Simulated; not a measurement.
```sh
dft run in.yaml --threads 4 --pin off --events-out ev --progress --plain --max-ram 9574MiB
```

```yaml
crystal:
  periodic: [false, false, false]
  atoms:
    - {symbol: Al, position_ang: [-0.859766, 0.969642, 0.506663]}
    - {symbol: C, position_ang: [-0.332820, -0.294886, -0.901821]}
    - {symbol: C, position_ang: [0.279406, -1.603172, -0.402873]}
    - {symbol: H, position_ang: [-1.495723, 0.425026, 1.862146]}
    - {symbol: H, position_ang: [-1.008761, 2.527696, 0.168901]}
    - {symbol: H, position_ang: [1.402033, 2.684508, 1.168445]}
    - {symbol: Cl, position_ang: [1.565993, 1.451396, 1.487709]}
    - {symbol: H, position_ang: [-1.233376, -0.512401, -1.493373]}
    - {symbol: H, position_ang: [0.349067, 0.204508, -1.600422]}
    - {symbol: H, position_ang: [0.509752, -2.295580, -1.218900]}
    - {symbol: H, position_ang: [-0.391366, -2.125018, 0.285521]}
    - {symbol: H, position_ang: [1.215662, -1.431519, 0.138104]}
basis:
  gaussian: {orbitals: def2-SVP}
hamiltonian: {xc: pbe0, dispersion: d4}
```

Work out the structure from the coordinates.

Formula C₂H₈AlCl. This geometry has C1 symmetry. Coordination, clear cases only: 2 C tetrahedral; 1 Cl bent.

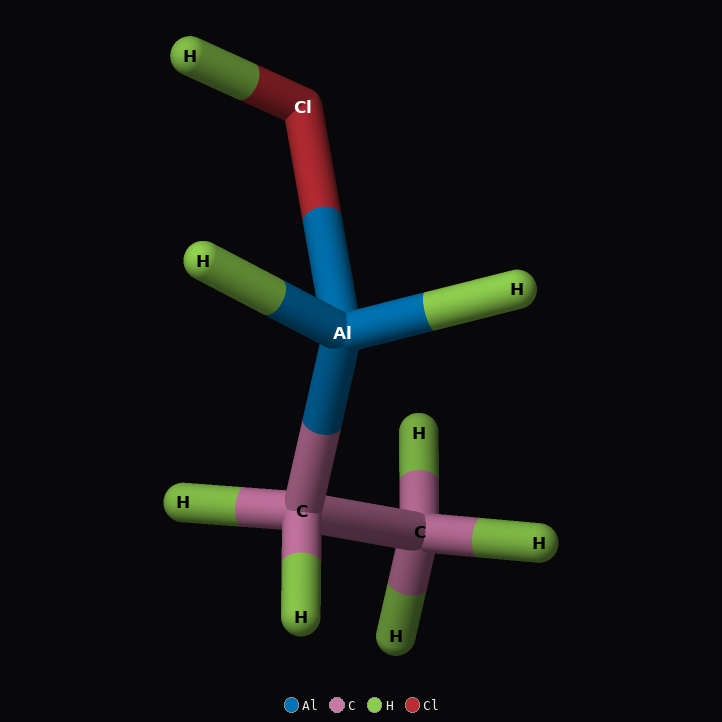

The PBE0-D4/def2-SVP run behind this (12 atoms in its input) took 0.9 s on 4 threads of Arm Neoverse V1. The host was shared, so the time is rough. The program was a development build.
